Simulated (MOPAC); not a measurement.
# TiN2H4F2 (SMILES [NH2][Ti]([NH2])([F])[F]) at PM7-HH

What is the adiabatic ionisation energy of TiN2H4F2 at PM7-HH? 

Program for the calculation: MOPAC 23.2.5.

1 further run of the same task is left out (set aside as unsound or not needed).

## Step 1: The structure to begin with

TiN2H4F2 has 9 atoms, charge 0, and is taken as a singlet. SMILES: `[NH2][Ti]([NH2])([F])[F]`. All atoms were displaced at random from a relaxed shape. The run starts from this shape.

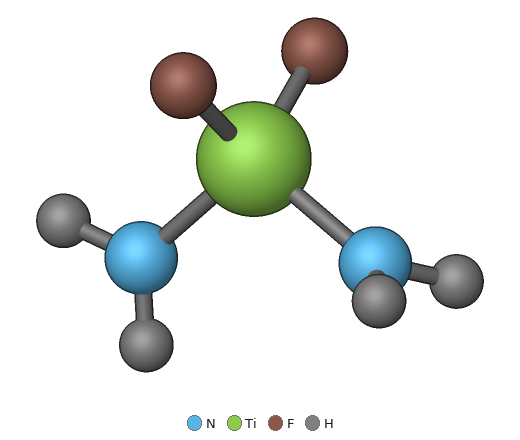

The structure, seen from a chosen angle (nitrogen blue, titanium green, fluorine brown, hydrogen grey).

## Step 2: A geometry optimisation at PM7-HH

Contents of f2h4n2ti.mop:

```
PM7-HH EF CYCLES=300 PRECISE SINGLET MULLIK GNORM=0.05 DISP AUX(PRECISION=6) THREADS=1
F2H4N2Ti, PM7-HH

N     -1.234066     0.672631    -0.658421
Ti     0.399721    -0.191574    -0.496597
N      0.689542    -0.391600     1.334131
F      0.361985    -1.759041    -1.291138
F      1.696995     0.838147    -1.181623
H     -1.845764     0.920250     0.053455
H     -1.646610     0.888233    -1.604531
H      0.453098    -1.253047     1.880136
H      1.194576     0.240022     1.921505
```

Launch:

```sh
mopac f2h4n2ti.mop
```

f2h4n2ti.out:

```text
MOPAC v23.2.5
PM7-HH CALCULATION RESULTS
[...]
 *  GNORM      - EXIT WHEN GRADIENT NORM DROPS BELOW 0.050
[...]
           Empirical Formula: H4 N2 Ti F2  =     9 atoms
      MOLECULAR POINT GROUP   :   C1
[...]
 CYCLE:     1 TIME:   0.008 TIME LEFT:  2.00D  GRAD.:    71.647 HEAT: -187.3429
[...]
 CYCLE:    38 TIME:   0.008 TIME LEFT:  2.00D  GRAD.:     0.044 HEAT: -190.6815
[...]
     SCF FIELD WAS ACHIEVED
[...]
                              SUM =       -190.68147 KCAL/MOL = FINAL HEAT OF FORMATION
          TOTAL ENERGY            =      -1441.72798 EV
          ELECTRONIC ENERGY       =      -3603.22527 EV
          CORE-CORE REPULSION     =       2161.49729 EV
          COSMO AREA              =        118.35 SQUARE ANGSTROMS
          COSMO VOLUME            =        108.73 CUBIC ANGSTROMS
          GRADIENT NORM           =          0.04404          =       0.01468 PER ATOM
          IONIZATION POTENTIAL    =          9.720122 EV
          HOMO LUMO ENERGIES (EV) =         -9.720 -0.129
          NO. OF FILLED LEVELS    =         16
          MOLECULAR WEIGHT        =        117.9418         POINT GROUP:  Cs
[...]
                             CARTESIAN COORDINATES
   1    N       -1.210661740     0.648289156    -0.669717039
   2   Ti        0.483667085    -0.219978263    -0.529295689
   3    N        0.698839443    -0.407441005     1.331384698
   4    F        0.260496170    -1.790113407    -1.265871173
   5    F        1.646083655     0.929387774    -1.150241077
   6    H       -1.856752851     0.949045971     0.049377326
   7    H       -1.583580943     0.875388321    -1.593331630
   8    H        0.399110921    -1.215372856     1.882165532
   9    H        1.157568203     0.270778957     1.944173807
           Empirical Formula: H4 N2 Ti F2  =     9 atoms
      MOLECULAR POINT GROUP   :   Cs
[...]
              NET ATOMIC CHARGES AND DIPOLE CONTRIBUTIONS
  ATOM NO.   TYPE          CHARGE      No. of ELECS.   s-Pop       p-Pop       d-Pop
    1          N          -0.553832        5.5538     1.54588     4.00796
    2         Ti           0.818649        3.1814     0.46861     0.37752     2.33522
    3          N          -0.532038        5.5320     1.55222     3.97981
    4          F          -0.382343        7.3823     1.90733     5.47501
    5          F          -0.382341        7.3823     1.90734     5.47500
    6          H           0.252026        0.7480     0.74797
    7          H           0.254826        0.7452     0.74517
    8          H           0.262514        0.7375     0.73749
    9          H           0.262539        0.7375     0.73746
 DIPOLE           X         Y         Z       TOTAL
 POINT-CHG.    -2.388     1.062     3.670     4.505
 HYBRID         0.520    -0.247    -0.417     0.711
 SUM           -1.868     0.814     3.253     3.838
[...]
 * JOB ENDED NORMALLY *
[...]
```

It took 0.26 s on 1 thread of Arm Neoverse N1, shared host.

Steps, from the record of the run:

| step | energy from the first frame kept (eV) | largest force (eV/Å) |
| --- | --- | --- |
| 0 | 0.0000 | 1.8012 |
| 2 | -0.0752 | 0.8521 |
| 4 | -0.1194 | 0.4057 |
| 6 | -0.1265 | 0.2427 |
| 8 | -0.1349 | 0.2189 |
| 10 | -0.1413 | 0.1078 |
| 12 | -0.1433 | 0.0944 |
| 14 | -0.1446 | 0.0321 |
| 16 | -0.1447 | 0.0151 |
| 18 | -0.1447 | 0.0048 |
| 20 | -0.1447 | 0.0068 |
| 22 | -0.1448 | 0.0059 |
| 24 | -0.1448 | 0.0036 |
| 26 | -0.1448 | 0.0011 |
| 28 | -0.1448 | 0.0018 |
| 30 | -0.1448 | 0.0015 |
| 32 | -0.1448 | 0.0014 |
| 34 | -0.1448 | 0.0056 |
| 36 | -0.1448 | 0.0015 |
| 37 | -0.1448 | 0.0015 |

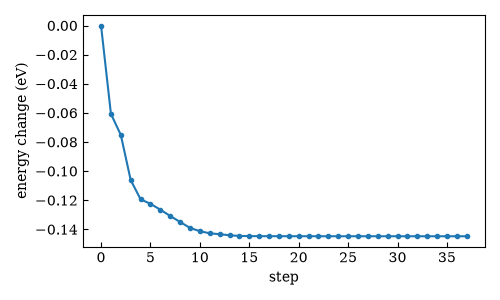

Energy along the run.

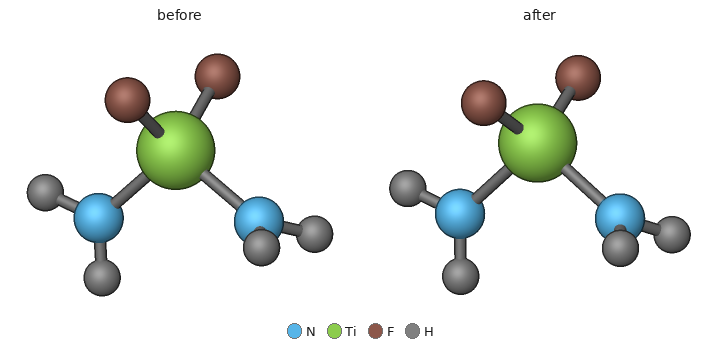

Before and after, at one scale.

After the run. Bond lengths: N1–Ti2 1.909 Å, Ti2–N3 1.882 Å, Ti2–F4 1.749 Å, Ti2–F5 1.749 Å, N1–H6 1.012 Å, N1–H7 1.022 Å, N3–H8 1.023 Å, N3–H9 1.023 Å. Some angles: N1–Ti2–N3 102.7°, N1–Ti2–F4 105.3°, N1–Ti2–F5 105.4°, N3–Ti2–F4 110.0°, N3–Ti2–F5 109.9°, F4–Ti2–F5 121.7°, Ti2–N1–H6 130.5°, Ti2–N1–H7 119.4°, Ti2–N3–H8 125.3°, Ti2–N3–H9 125.3°.

## Step 3: The doublet cation: a geometry optimisation at PM7-HH

Contents of mol.mop:

```
PM7-HH CYCLES=300 DOUBLET CHARGE=1 DISP GNORM=0.05 AUX(PRECISION=9) THREADS=1
F2H4N2Ti optimise

N     -1.210662 1     0.648289 1    -0.669717 1
Ti     0.483667 1    -0.219978 1    -0.529296 1
N      0.698839 1    -0.407441 1     1.331385 1
F      0.260496 1    -1.790113 1    -1.265871 1
F      1.646084 1     0.929388 1    -1.150241 1
H     -1.856753 1     0.949046 1     0.049377 1
H     -1.583581 1     0.875388 1    -1.593332 1
H      0.399111 1    -1.215373 1     1.882166 1
H      1.157568 1     0.270779 1     1.944174 1
```

Launch:

```sh
mopac mol.mop
```

mol.out:

```text
MOPAC v23.2.5
PM7-HH CALCULATION RESULTS
[...]
 *  GNORM      - EXIT WHEN GRADIENT NORM DROPS BELOW 0.050
[...]
           Empirical Formula: H4 N2 Ti F2  =     9 atoms
      MOLECULAR POINT GROUP   :   Cs
[...]
 CYCLE:     1 TIME:   0.016 TIME LEFT:  2.00D  GRAD.:   133.297 HEAT:  34.38915
[...]
 CYCLE:    63 TIME:   0.000 TIME LEFT:  2.00D  GRAD.:     0.043 HEAT: -5.892780
[...]
     SCF FIELD WAS ACHIEVED
[...]
                              SUM =         -5.89278 KCAL/MOL = FINAL HEAT OF FORMATION
          TOTAL ENERGY            =      -1433.69574 EV
          ELECTRONIC ENERGY       =      -3609.55560 EV
          CORE-CORE REPULSION     =       2175.85986 EV
          COSMO AREA              =        120.68 SQUARE ANGSTROMS
          COSMO VOLUME            =        111.60 CUBIC ANGSTROMS
          GRADIENT NORM           =          0.04310          =       0.01437 PER ATOM
          IONIZATION POTENTIAL    =         15.771660 EV
          ALPHA SOMO LUMO (EV)    =        -17.242 -6.009
          BETA  SOMO LUMO (EV)    =        -15.772 -7.132
          NO. OF ALPHA ELECTRONS  =         16
          NO. OF BETA  ELECTRONS  =         15
          MOLECULAR WEIGHT        =        117.9418         POINT GROUP:  C2v
[...]
                             CARTESIAN COORDINATES
   1    N       -1.172508049     0.643353646    -0.644432590
   2   Ti        0.598026842    -0.244204861    -0.712379200
   3    N        0.647956840    -0.487153901     1.253809960
   4    F        0.149261629    -1.808837679    -1.213204153
   5    F        1.622012088     1.104817018    -0.891318957
   6    H       -1.316837119     1.658398621    -0.558518690
   7    H       -2.075661733     0.157031991    -0.723428043
   8    H        0.298028437    -1.317219375     1.750906369
   9    H        1.057335560     0.183853054     1.917703053
           Empirical Formula: H4 N2 Ti F2  =     9 atoms
      MOLECULAR POINT GROUP   :   C2v
[...]
              NET ATOMIC CHARGES AND DIPOLE CONTRIBUTIONS
  ATOM NO.   TYPE          CHARGE      No. of ELECS.   s-Pop       p-Pop       d-Pop
    1          N          -0.219685        5.2197     1.56281     3.65687
    2         Ti           0.926492        3.0735     0.42301     0.35304     2.29746
    3          N          -0.219696        5.2197     1.56283     3.65686
    4          F          -0.319995        7.3200     1.90244     5.41756
    5          F          -0.319979        7.3200     1.90244     5.41754
    6          H           0.288223        0.7118     0.71178
    7          H           0.288185        0.7118     0.71182
    8          H           0.288214        0.7118     0.71179
    9          H           0.288240        0.7118     0.71176
 DIPOLE           X         Y         Z       TOTAL
 POINT-CHG.    -4.482     1.679     5.298     7.139
 HYBRID         0.674    -0.253    -0.798     1.075
 SUM           -3.807     1.426     4.500     6.065
[...]
                    (S**2)  =    0.952428
[...]
 * JOB ENDED NORMALLY *
[...]
```

Wall time 0.42 s (1 thread of Arm Neoverse N1, shared host).

Step by step:

| step | energy from the first frame kept (eV) | largest force (eV/Å) |
| --- | --- | --- |
| 0 | 0.0000 | 4.4072 |
| 3 | -0.5091 | 0.6030 |
| 6 | -0.5441 | 0.4279 |
| 9 | -0.5913 | 0.3179 |
| 12 | -0.6009 | 0.2262 |
| 15 | -0.6069 | 0.0592 |
| 18 | -0.6117 | 0.0970 |
| 21 | -0.6258 | 0.2035 |
| 24 | -0.8766 | 1.9011 |
| 27 | -1.3501 | 1.3947 |
| 30 | -1.5531 | 0.4267 |
| 33 | -1.6584 | 0.5142 |
| 36 | -1.7193 | 0.1804 |
| 39 | -1.7338 | 0.1696 |
| 42 | -1.7431 | 0.1370 |
| 45 | -1.7461 | 0.0523 |
| 48 | -1.7465 | 0.0157 |
| 51 | -1.7467 | 0.0228 |
| 54 | -1.7468 | 0.0049 |
| 57 | -1.7468 | 0.0061 |
| 60 | -1.7468 | 0.0019 |
| 62 | -1.7468 | 0.0009 |

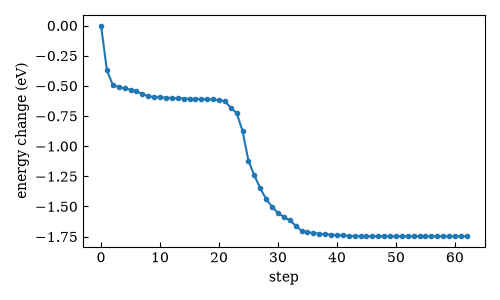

Energy along the run.

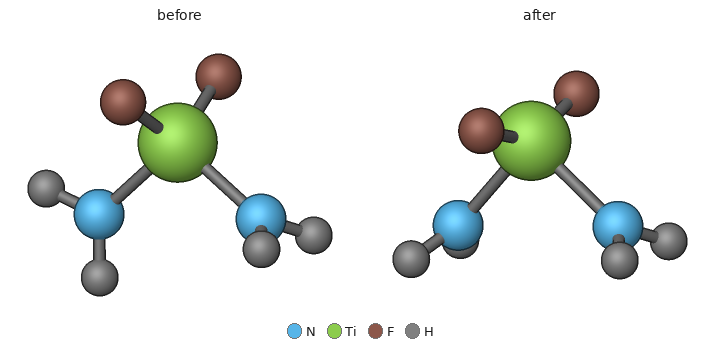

Before and after, at one scale.

After the run. Bond lengths: N1–Ti2 1.982 Å, Ti2–N3 1.982 Å, Ti2–F4 1.703 Å, Ti2–F5 1.703 Å, N1–H6 1.029 Å, N1–H7 1.029 Å, N3–H8 1.029 Å, N3–H9 1.029 Å. Some angles: N1–Ti2–N3 92.5°, N1–Ti2–F4 100.7°, N1–Ti2–F5 100.7°, N3–Ti2–F4 100.7°, N3–Ti2–F5 100.7°, F4–Ti2–F5 148.8°, Ti2–N1–H6 124.8°, Ti2–N1–H7 124.7°, Ti2–N3–H8 124.7°, Ti2–N3–H9 124.8°.

## Step 4: What came out

At PM7-HH:

```
                                                               quantity            value
                                 run 1, PM7-HH: total energy at the end     -52.98253 Eh
                                           run 1, PM7-HH: dipole moment           3.84 D
                                             run 1, PM7-HH: HOMO energy         -9.72 eV
                                             run 1, PM7-HH: LUMO energy         -0.13 eV
                                           run 1, PM7-HH: HOMO–LUMO gap          9.59 eV
                                       run 1, PM7-HH: dispersion energy     -2.16 kJ/mol
                                       run 1, PM7-HH: heat of formation  -190.7 kcal/mol
                                doublet cation: total energy at the end     -52.68735 Eh
                             doublet cation: HOMO energy (over α and β)        -15.77 eV
                             doublet cation: LUMO energy (over α and β)         -7.13 eV
                                      doublet cation: dispersion energy     -2.03 kJ/mol
                                      doublet cation: heat of formation    -5.9 kcal/mol
                                                   doublet cation: ⟨S²⟩            0.952
adiabatic ionisation energy (to the doublet cation, no zero-point term)         8.013 eV
```

What this shows: The adiabatic ionisation energy (to the doublet cation, no zero-point term) is 8.01 eV (185 kcal/mol). The optimisation (run 1, PM7-HH) took 37 steps and changed the energy by -0.145 eV. Mulliken charges (run 1, PM7-HH) run from -0.86 on N1 to +1.37 on Ti2. ⟨S²⟩ (doublet cation) is 0.95 where a pure doublet has 0.75: the reference is spin-contaminated. The optimisation (doublet cation) took 62 steps and changed the energy by -1.747 eV.
